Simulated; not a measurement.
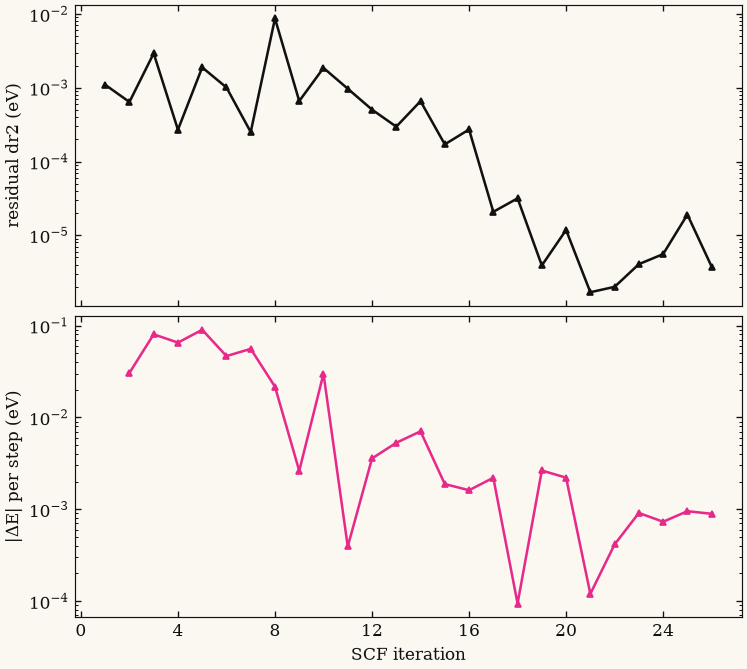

The plot shows the SCF iterations of a calculation: density residual dr2, step-to-step change of the Harris–Foulkes energy. The run starts from the density of an earlier run.

The run: KYbS2 (R-3m, 4 atoms in the cell), by DFT PBE+U, spin-orbit coupling, plane waves, PAW; cutoff 420 eV, 8×8×8 k-mesh, Gaussian smearing of 0.05 eV, U = 7 eV on Yb f.

Q: Was self-consistency reached?

A: It did not finish: the time limit cut it off after 26 iterations. The residual spikes early on, up to about 9 × 10⁻³ at step 8. It then comes down slowly and unevenly, and has reached only 4 × 10⁻⁶ when the run stops.

Q: Read the residual at the first and at the last step drawn.

A: It starts near 1.1 × 10⁻³ and ends near 4 × 10⁻⁶ eV.

Time and hardware: the PBE+U single point with spin-orbit coupling behind this was stopped at its time limit after 4.4 min of wall time on 4 threads of Arm Neoverse V1. Shared host; development build.
